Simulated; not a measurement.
# A homologous series of junctions, from (SiH2)2 chain with methyl sulfide ends, between Au (111) faces with adatoms

How fast does the conductance fall as the molecule grows?

Method: DFT PBE, plane waves, PAW; relaxation of a junction, electrodes held but for their tips, in the first sound run; inputs show where later runs differ.

## (1) Starting point

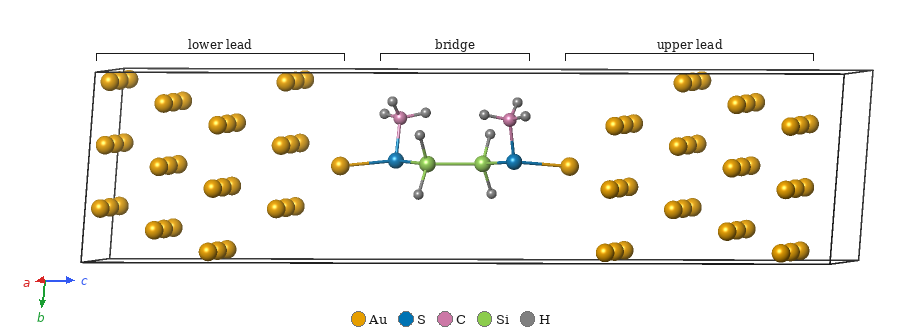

The starting structure, seen from the side, with the c axis across the page (gold orange, sulfur blue, carbon pink, silicon green, hydrogen grey).

The cell holds 90 atoms: 74 Au, 2 S, 2 C, 2 Si and 10 H. Its edges and angles: a = 8.825 Å, b = 8.825 Å, c = 30.672 Å, α = 90.0°, β = 90.0°, γ = 60.0°. Electrodes: Au (111) 3x3 face with an adatom; the apex atoms were set 9.392 Å apart; the free molecule is CS[SiH2][SiH2]SC. Regions: lower lead, 37 atoms (37 Au); bridge, 16 atoms (2 S, 2 C, 2 Si and 10 H); upper lead, 37 atoms (37 Au). The structure is stacked along c, and the current runs across the ab planes.

## (2) Relaxing the junction, 90 atoms, molecule oligosilane 2, methyl sulfide ends, units 2

The bridge and the electrodes' tips relax, while 72 atoms stay at the lead's spacing, so that the ends still repeat as a lead.

The input, input.yaml:

```yaml
crystal:
  lattice:
    - [8.8246926292, 0.0, 0.0]
    - [4.4123463146, 7.6424079975, 0.0]
    - [0.0, 0.0, 30.6719129035]
  atoms:
    - { symbol: Au, position: [0.722222222, 0.722222222, 0.0] }
    - { symbol: Au, position: [0.722222222, 0.055555556, 0.0] }
    - { symbol: Au, position: [0.722222222, 0.388888889, 0.0] }
    - { symbol: Au, position: [0.055555556, 0.722222222, 0.0] }
    - { symbol: Au, position: [0.055555556, 0.055555556, 0.0] }
    - { symbol: Au, position: [0.055555556, 0.388888889, 0.0] }
    - { symbol: Au, position: [0.388888889, 0.722222222, 0.0] }
    - { symbol: Au, position: [0.388888889, 0.055555556, 0.0] }
    - { symbol: Au, position: [0.388888889, 0.388888889, 0.0] }
    - { symbol: Au, position: [0.833333333, 0.833333333, 0.078305423] }
    - { symbol: Au, position: [0.833333333, 0.166666667, 0.078305423] }
    - { symbol: Au, position: [0.833333333, 0.5, 0.078305423] }
    - { symbol: Au, position: [0.166666667, 0.833333333, 0.078305423] }
    - { symbol: Au, position: [0.166666667, 0.166666667, 0.078305423] }
    - { symbol: Au, position: [0.166666667, 0.5, 0.078305423] }
    - { symbol: Au, position: [0.5, 0.833333333, 0.078305423] }
    - { symbol: Au, position: [0.5, 0.166666667, 0.078305423] }
    - { symbol: Au, position: [0.5, 0.5, 0.078305423] }
    - { symbol: Au, position: [0.944444444, 0.944444444, 0.156610846] }
    - { symbol: Au, position: [0.944444444, 0.277777778, 0.156610846] }
    - { symbol: Au, position: [0.944444444, 0.611111111, 0.156610846] }
    - { symbol: Au, position: [0.277777778, 0.944444444, 0.156610846] }
    - { symbol: Au, position: [0.277777778, 0.277777778, 0.156610846] }
    - { symbol: Au, position: [0.277777778, 0.611111111, 0.156610846] }
    - { symbol: Au, position: [0.611111111, 0.944444444, 0.156610846] }
    - { symbol: Au, position: [0.611111111, 0.277777778, 0.156610846] }
    - { symbol: Au, position: [0.611111111, 0.611111111, 0.156610846] }
    - { symbol: Au, position: [0.055555556, 0.055555556, 0.23491627] }
    - { symbol: Au, position: [0.055555556, 0.388888889, 0.23491627] }
    - { symbol: Au, position: [0.055555556, 0.722222222, 0.23491627] }
    - { symbol: Au, position: [0.388888889, 0.055555556, 0.23491627] }
    - { symbol: Au, position: [0.388888889, 0.388888889, 0.23491627] }
    - { symbol: Au, position: [0.388888889, 0.722222222, 0.23491627] }
    - { symbol: Au, position: [0.722222222, 0.055555556, 0.23491627] }
    - { symbol: Au, position: [0.722222222, 0.388888889, 0.23491627] }
    - { symbol: Au, position: [0.722222222, 0.722222222, 0.23491627] }
    - { symbol: Au, position: [0.5, 0.5, 0.307740313] }
    - { symbol: S, position: [0.387134616, 0.473029781, 0.377073748] }
    - { symbol: C, position: [0.434630863, 0.249153964, 0.380375386] }
    - { symbol: Si, position: [0.554989375, 0.487917798, 0.425876772] }
    - { symbol: Si, position: [0.457093165, 0.487917774, 0.495817814] }
    - { symbol: S, position: [0.639835795, 0.473029714, 0.544620854] }
    - { symbol: C, position: [0.816215411, 0.249153833, 0.541319244] }
    - { symbol: H, position: [0.572980173, 0.158369557, 0.373708685] }
    - { symbol: H, position: [0.35660277, 0.227887459, 0.356041009] }
    - { symbol: H, position: [0.401259172, 0.221205955, 0.412577327] }
    - { symbol: H, position: [0.565788096, 0.648131162, 0.417388529] }
    - { symbol: H, position: [0.731870034, 0.332292751, 0.419572572] }
    - { symbol: H, position: [0.435838337, 0.332292086, 0.502121989] }
    - { symbol: H, position: [0.286080687, 0.648130948, 0.504306003] }
    - { symbol: H, position: [0.768650555, 0.158369419, 0.547985929] }
    - { symbol: H, position: [0.915509918, 0.227887673, 0.565653636] }
    - { symbol: H, position: [0.877535143, 0.221205835, 0.509117331] }
    - { symbol: Au, position: [0.5, 0.5, 0.613954264] }
    - { symbol: Au, position: [0.277777778, 0.277777778, 0.686778307] }
    - { symbol: Au, position: [0.277777778, 0.611111111, 0.686778307] }
    - { symbol: Au, position: [0.277777778, 0.944444444, 0.686778307] }
    - { symbol: Au, position: [0.611111111, 0.277777778, 0.686778307] }
    - { symbol: Au, position: [0.611111111, 0.611111111, 0.686778307] }
    - { symbol: Au, position: [0.611111111, 0.944444444, 0.686778307] }
    - { symbol: Au, position: [0.944444444, 0.277777778, 0.686778307] }
    - { symbol: Au, position: [0.944444444, 0.611111111, 0.686778307] }
    - { symbol: Au, position: [0.944444444, 0.944444444, 0.686778307] }
    - { symbol: Au, position: [0.388888889, 0.388888889, 0.76508373] }
    - { symbol: Au, position: [0.388888889, 0.722222222, 0.76508373] }
    - { symbol: Au, position: [0.388888889, 0.055555556, 0.76508373] }
    - { symbol: Au, position: [0.722222222, 0.388888889, 0.76508373] }
    - { symbol: Au, position: [0.722222222, 0.722222222, 0.76508373] }
    - { symbol: Au, position: [0.722222222, 0.055555556, 0.76508373] }
    - { symbol: Au, position: [0.055555556, 0.388888889, 0.76508373] }
    - { symbol: Au, position: [0.055555556, 0.722222222, 0.76508373] }
    - { symbol: Au, position: [0.055555556, 0.055555556, 0.76508373] }
    - { symbol: Au, position: [0.5, 0.5, 0.843389154] }
    - { symbol: Au, position: [0.5, 0.833333333, 0.843389154] }
    - { symbol: Au, position: [0.5, 0.166666667, 0.843389154] }
    - { symbol: Au, position: [0.833333333, 0.5, 0.843389154] }
    - { symbol: Au, position: [0.833333333, 0.833333333, 0.843389154] }
    - { symbol: Au, position: [0.833333333, 0.166666667, 0.843389154] }
    - { symbol: Au, position: [0.166666667, 0.5, 0.843389154] }
    - { symbol: Au, position: [0.166666667, 0.833333333, 0.843389154] }
    - { symbol: Au, position: [0.166666667, 0.166666667, 0.843389154] }
    - { symbol: Au, position: [0.611111111, 0.611111111, 0.921694577] }
    - { symbol: Au, position: [0.611111111, 0.944444444, 0.921694577] }
    - { symbol: Au, position: [0.611111111, 0.277777778, 0.921694577] }
    - { symbol: Au, position: [0.944444444, 0.611111111, 0.921694577] }
    - { symbol: Au, position: [0.944444444, 0.944444444, 0.921694577] }
    - { symbol: Au, position: [0.944444444, 0.277777778, 0.921694577] }
    - { symbol: Au, position: [0.277777778, 0.611111111, 0.921694577] }
    - { symbol: Au, position: [0.277777778, 0.944444444, 0.921694577] }
    - { symbol: Au, position: [0.277777778, 0.277777778, 0.921694577] }
kpoints:
  mp_grid: { grid: [2, 2, 1] }
scf:
  occupations: { method: fermi_dirac, width: 0.1 }
hamiltonian:
  xc: pbe
relax:
  constraints:
    - { sites: [0, 1, 2, 3, 4, 5, 6, 7, 8, 9, 10, 11, 12, 13, 14, 15, 16, 17, 18, 19, 20, 21, 22, 23, 24, 25, 26, 27, 28, 29, 30, 31, 32, 33, 34, 35, 54, 55, 56, 57, 58, 59, 60, 61, 62, 63, 64, 65, 66, 67, 68, 69, 70, 71, 72, 73, 74, 75, 76, 77, 78, 79, 80, 81, 82, 83, 84, 85, 86, 87, 88, 89] }
  f_tol: 0.05
  max_steps: 35
```

Started as:

```
> dft run input.yaml --threads 16 --pin off --max-ram 61440MiB --backend cuda --events-out ev --progress --plain --runs-dir out --max-vram 78GiB
```

Numbers of over 12 decimals in the logs are rounded to 6 here.

Output:

```text
Engine: dft, aarch64-unknown-linux-gnu
Pseudopotentials: kind: paw
Pseudopotential: Au, paw, valence charge 19, recommended cutoff 420 eV (normal), Au.paw
Pseudopotential: S, paw, valence charge 6, recommended cutoff 420 eV (normal), S.paw
Pseudopotential: C, paw, valence charge 4, recommended cutoff 420 eV (normal), C.paw
Pseudopotential: Si, paw, valence charge 4, recommended cutoff 420 eV (normal), Si.paw
Pseudopotential: H, paw, valence charge 1, recommended cutoff 420 eV (normal), H.paw
Functional definition: PBE
  parameter kappa = 0.804
  parameter beta = 0.066725
  exchange = pbe_x(kappa = kappa, mu = beta*pi^2/3)
  correlation = pbe_c(beta = beta)
[...]
Crystal: 90 atoms, lattice volume = 2068.572 Å³
Basis set: ecut = 420 eV, 40501 PW (Γ), exchange–correlation on 120×120×432 points (8 copies of the dense FFT grid, shifted against one another)
Bands: 867, of which v1, the nominal top of the filled ones, is band 722 counted from 1 (721 counted from 0)
Symmetry: 1 space group operations
Space group: P1 (ITA 1), of the structure as read, at distance tolerance 1.3e-4 Å
k-points: 4
Non-local potential: Au, projectors of the file, l = 0: 3, l = 1: 2, l = 2: 2, l = 3: 1
Non-local potential: S, projectors of the file, l = 0: 2, l = 1: 2, l = 2: 2
Non-local potential: C, projectors of the file, l = 0: 2, l = 1: 2, l = 2: 1
Non-local potential: Si, projectors of the file, l = 0: 2, l = 1: 2, l = 2: 2
Non-local potential: H, projectors of the file, l = 0: 2, l = 1: 1
PAW form: soft (Blöchl's): semilocal exchange-correlation on the pseudo side does not see the compensation charge
PAW one-centre angular grid: Au, 590 points (default); XC on 64 Gauss nodes
PAW one-centre angular grid: S, 110 points (default); XC on 64 Gauss nodes
PAW one-centre angular grid: C, 110 points (default); XC on 64 Gauss nodes
PAW one-centre angular grid: Si, 110 points (default); XC on 64 Gauss nodes
PAW one-centre angular grid: H, 110 points (default); XC on 64 Gauss nodes
Initial density: superposition of atomic densities (neutral atoms: chi_scale 0, normalization atom), corrected by the library's trained network
Initial wavefunctions: pseudopotential atomic-orbital guess
[...]
Functional: x = pbe(κ = 0.804, μ = 0.219515), c = pbe(β = 0.066725)
SCF iter   1: F=—  HF=-976780.553508 eV  |F-HF|=—  |Δ(HF+E_count)|=         —  Δρ=3.50e-3  dr2=6.41e0  ethr=1.77e-3  ⟨swp⟩=6.0  Hψ=13492  notcnv=0  defer=28
preconditioner: auto → LDOS  [metal: Δε(μ)=0.121 eV  Ē_g=8.912 eV  σ=0.100 eV  W_gap=0.29  n_scr=600 (ndim 8)  ℏωp=23.8 eV  f_vac=0.274  D(μ)=39.38/eV (n_scr^D=240)  β→1.0]
SCF iter   2: F=—  HF=-976780.387217 eV  |F-HF|=—  |Δ(HF+E_count)|=   1.66e-1  Δρ=2.53e-3  dr2=4.23e-1  ethr=4.44e-4  ⟨swp⟩=2.0  Hψ=4099  notcnv=0  defer=368
[...]
SCF iter   7: F=-976780.309657 eV  HF=-976780.309681 eV  |F-HF|=2.30e-5  |Δ(HF+E_count)|=   1.58e-5  Δρ=1.78e-5  dr2=2.56e-5  ethr=4.33e-9  ⟨swp⟩=3.0  Hψ=9842  notcnv=0
SCF 1 converged in 7 iterations: F = -976780.309657 eV  dr2 = 2.56e-5
  greatest PAW one-centre occupation: 1.000 electrons in one spin orbital (limit 2), on the Au atom at site 55 (counted from 0), in its partial waves of l = 0
relax step   1: F+E_penalty+E_count = -976780.30965747 eV  Δ(F+E_penalty+E_count) = +0.000e0 eV  max|allowed force component| = 6.580e-1 eV/Å  Δτ_max = 0.0000 Å  (7 SCF iters, dr2 threshold 6.25e-5 eV, accepted)
[...]
preconditioner: auto → LDOS  [metal: Δε(μ)=0.108 eV  Ē_g=8.831 eV  σ=0.100 eV  W_gap=0.26  n_scr=600 (ndim 8)  ℏωp=23.8 eV  f_vac=0.274  D(μ)=37.75/eV (n_scr^D=214)  β→1.0]
[...]
SCF 2 converged in 6 iterations: F = -976780.371534 eV  dr2 = 3.78e-6
relax step   2: F+E_penalty+E_count = -976780.37153420 eV  Δ(F+E_penalty+E_count) = -6.188e-2 eV  max|allowed force component| = 4.331e-1 eV/Å  Δτ_max = 0.1753 Å  (6 SCF iters, dr2 threshold 2.71e-5 eV, accepted)
[...]
SCF 3 converged in 6 iterations: F = -976780.430735 eV  dr2 = 1.72e-6
relax step   3: F+E_penalty+E_count = -976780.43073507 eV  Δ(F+E_penalty+E_count) = -5.920e-2 eV  max|allowed force component| = 2.351e-1 eV/Å  Δτ_max = 0.0770 Å  (6 SCF iters, dr2 threshold 1.17e-5 eV, accepted)
[...]
SCF 4 converged in 5 iterations: F = -976780.438045 eV  dr2 = 1.14e-6
[...]
SCF 5 converged in 6 iterations: F = -976780.445021 eV  dr2 = 1.05e-6
[...]
SCF 6 converged in 7 iterations: F = -976780.447148 eV  dr2 = 3.58e-8
[...]
SCF 7 converged in 8 iterations: F = -976780.449555 eV  dr2 = 1.22e-8
[...]
SCF 8 converged in 8 iterations: F = -976780.451308 eV  dr2 = 1.20e-8
[...]
SCF 9 converged in 6 iterations: F = -976780.452483 eV  dr2 = 4.27e-7
[...]
SCF 10 converged in 3 iterations: F = -976780.452483 eV  dr2 = 4.37e-8
[...]
SCF 11 converged in 7 iterations: F = -976780.452972 eV  dr2 = 3.75e-8
[...]
SCF converged after 7 iterations
[...]
- { symbol: Au, position: [0.055556, 0.388889, 0.23491627] }
    - { symbol: Au, position: [0.055556, 0.722222, 0.23491627] }
    - { symbol: Au, position: [0.388888889, 0.055555556, 0.23491627] }
    - { symbol: Au, position: [0.388888889, 0.388889, 0.23491627] }
    - { symbol: Au, position: [0.388889, 0.722222, 0.23491627] }
    - { symbol: Au, position: [0.722222, 0.055555556, 0.23491627] }
    - { symbol: Au, position: [0.722222, 0.388889, 0.23491627] }
    - { symbol: Au, position: [0.722222, 0.722222, 0.23491627] }
    - { symbol: Au, position: [0.503689, 0.499566, 0.305955] }
    - { symbol: S, position: [0.409794, 0.463545, 0.376314] }
    - { symbol: C, position: [0.440097, 0.242062, 0.374207] }
    - { symbol: Si, position: [0.596529, 0.433375, 0.427116] }
    - { symbol: Si, position: [0.476998, 0.435463, 0.495888] }
    - { symbol: S, position: [0.637444, 0.454610, 0.547390] }
    - { symbol: C, position: [0.817695, 0.227594, 0.551125] }
    - { symbol: H, position: [0.577090, 0.145129, 0.367682] }
    - { symbol: H, position: [0.358621, 0.242863, 0.347101] }
    - { symbol: H, position: [0.395392, 0.214101, 0.404897] }
    - { symbol: H, position: [0.611969, 0.593729, 0.423174] }
    - { symbol: H, position: [0.768995, 0.272917, 0.418429] }
    - { symbol: H, position: [0.457489, 0.278792, 0.503574] }
    - { symbol: H, position: [0.304274, 0.599574, 0.499661] }
    - { symbol: H, position: [0.767540, 0.138370, 0.557062] }
    - { symbol: H, position: [0.896821, 0.224022, 0.579109] }
    - { symbol: H, position: [0.895829, 0.193035, 0.521205] }
    - { symbol: Au, position: [0.489345, 0.507172, 0.615765] }
    - { symbol: Au, position: [0.277777778, 0.277778, 0.686778307] }
    - { symbol: Au, position: [0.277777778, 0.611111, 0.686778307] }
    - { symbol: Au, position: [0.277778, 0.944444, 0.686778307] }
    - { symbol: Au, position: [0.611111111, 0.277778, 0.686778307] }
    - { symbol: Au, position: [0.611111111, 0.611111, 0.686778307] }
    - { symbol: Au, position: [0.611111111, 0.944444, 0.686778307] }
    - { symbol: Au, position: [0.944444, 0.277778, 0.686778307] }
    - { symbol: Au, position: [0.944444, 0.611111, 0.686778307] }
    - { symbol: Au, position: [0.944444, 0.944444, 0.686778307] }
    - { symbol: Au, position: [0.388888889, 0.388889, 0.76508373] }
    - { symbol: Au, position: [0.388889, 0.722222, 0.76508373] }
    - { symbol: Au, position: [0.388888889, 0.055555556, 0.76508373] }
    - { symbol: Au, position: [0.722222, 0.388889, 0.76508373] }
    - { symbol: Au, position: [0.722222, 0.722222, 0.76508373] }
    - { symbol: Au, position: [0.722222, 0.055555556, 0.76508373] }
    - { symbol: Au, position: [0.055556, 0.388889, 0.76508373] }
    - { symbol: Au, position: [0.055556, 0.722222, 0.76508373] }
    - { symbol: Au, position: [0.055556, 0.055555556, 0.76508373] }
    - { symbol: Au, position: [0.5, 0.5, 0.843389] }
    - { symbol: Au, position: [0.500000, 0.833333, 0.843389] }
    - { symbol: Au, position: [0.5, 0.166667, 0.843389] }
    - { symbol: Au, position: [0.833333, 0.5, 0.843389] }
    - { symbol: Au, position: [0.833333, 0.833333, 0.843389] }
    - { symbol: Au, position: [0.833333, 0.166667, 0.843389] }
    - { symbol: Au, position: [0.166666667, 0.5, 0.843389] }
    - { symbol: Au, position: [0.166666667, 0.833333, 0.843389] }
    - { symbol: Au, position: [0.166666667, 0.166667, 0.843389] }
    - { symbol: Au, position: [0.611111111, 0.611111, 0.921695] }
    - { symbol: Au, position: [0.611111111, 0.944444, 0.921695] }
    - { symbol: Au, position: [0.611111111, 0.277778, 0.921695] }
    - { symbol: Au, position: [0.944444, 0.611111, 0.921695] }
    - { symbol: Au, position: [0.944444, 0.944444, 0.921695] }
    - { symbol: Au, position: [0.944444, 0.277778, 0.921695] }
    - { symbol: Au, position: [0.277777778, 0.611111, 0.921695] }
    - { symbol: Au, position: [0.277778, 0.944444, 0.921695] }
    - { symbol: Au, position: [0.277777778, 0.277778, 0.921695] }
```

Run time: 20 s. Hardware: 1 × NVIDIA GB200 with 16 threads of Arm Neoverse V2, shared host; peak memory 1.9 GiB; 61 s of CPU time.

Relaxation path:

```csv
step,energy less that of the first step (eV),largest force component (eV/Å)
1,0.0000,0.6580
2,-0.0619,0.4331
3,-0.1211,0.2351
4,-0.1284,0.1294
5,-0.1354,0.0568
6,-0.1375,0.0248
7,-0.1399,0.0471
8,-0.1417,0.0504
9,-0.1428,0.0368
10,-0.1428,0.0369
11,-0.1433,0.0444
```

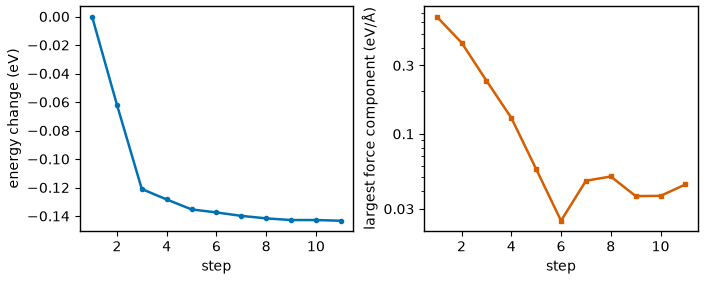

Energy and largest force along the relaxation.

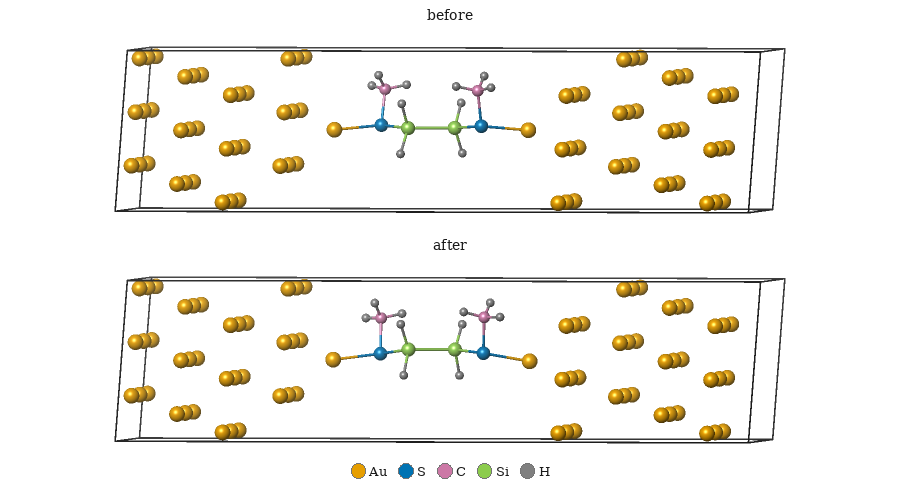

Before and after, at one scale.

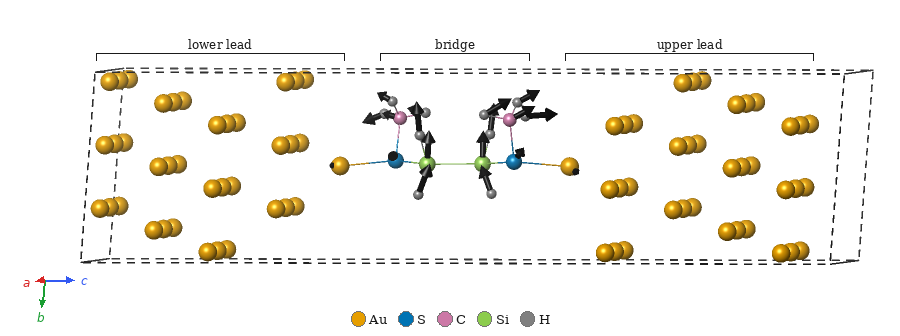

Displacements in the relaxation, exaggerated; the longest in the cell stands for 0.48 Å.

The atoms that moved most (Å):

```csv
atom,dx,dy,dz,length
H47,0.167,-0.416,0.177,0.482
H48,0.066,-0.454,-0.035,0.460
H52,-0.182,-0.030,0.413,0.452
Si40,0.126,-0.417,0.038,0.437
H53,0.037,-0.215,0.371,0.430
H49,-0.045,-0.409,0.045,0.414
Si41,-0.056,-0.401,0.002,0.405
H50,-0.054,-0.371,-0.142,0.401
```

This step gave:

```yaml
energy_at_zero_smearing: -976779.8487 eV
```

The largest force component on a free atom ends at 0.044 eV/Å, under the limit of 0.05. The apex atoms end 9.50 Å apart, and their nearest bridge atoms lie at 2.39 Å (Au–S) and 2.39 Å (Au–S).

(Continued in part 2 of 4.)

[Logs are printed without paths, hosts, clocks, repeated set-up lines and the standing remarks that a program may print on its own settings, such as how far it seeks lower states.]

[Hosts, paths, dates, database ids (printed as entryN), source tags and the programs' standing remarks are cut or masked in the printed files.]
